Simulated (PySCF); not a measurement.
```xyz
24
charge 0, multiplicity 1
C    -3.5472   -0.6271   -1.3380
C    -2.6092    0.3121   -1.7685
C    -1.5551    0.6820   -0.9383
C    -1.4122    0.1057    0.3324
P    -0.0672    0.6927    1.4356
C     1.4226    0.2934    0.4239
C     1.5320   -0.8697   -0.3512
C     2.6851   -1.1190   -1.0889
C     3.7436   -0.2082   -1.0644
C     3.6433    0.9531   -0.3026
C     2.4854    1.2032    0.4354
C    -2.3581   -0.8365    0.7545
C    -3.4202   -1.1983   -0.0737
H    -4.3759   -0.9138   -1.9898
H    -2.7020    0.7638   -2.7592
H    -0.8265    1.4208   -1.2844
H    -0.0485   -0.4606    2.2783
H     0.7013   -1.5798   -0.3807
H     2.7608   -2.0297   -1.6884
H     4.6476   -0.4055   -1.6457
H     4.4666    1.6715   -0.2846
H     2.4020    2.1180    1.0287
H    -2.2619   -1.3004    1.7401
H    -4.1476   -1.9378    0.2704
```

Describe the molecule in this file.

Formula C12H11P. SMILES: `c1ccc(Pc2ccccc2)cc1`. Independent rings (smallest set): 2 of 6 members, 2 of them aromatic. Coordination: 12 C trigonal planar; 1 P trigonal pyramidal.

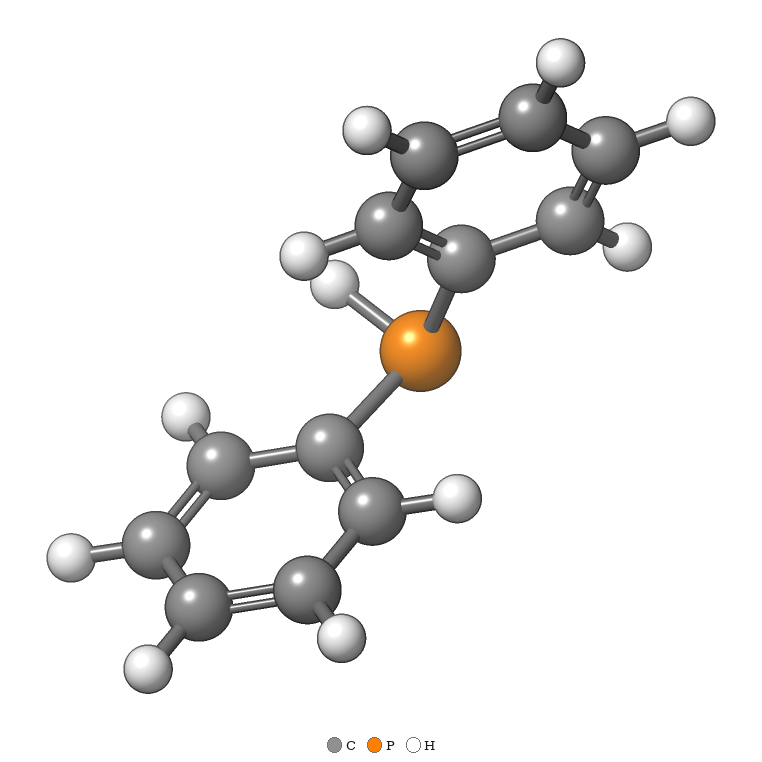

Figure made from data computed with PySCF.

Timing: the B3LYP/pcJ-1 indirect spin-spin coupling run behind this (24 atoms in its input) took 7.1 min of wall time on one thread of Intel Xeon Platinum 8488C, with a peak memory of 3.3 GiB. The host was shared, so the time is rough.
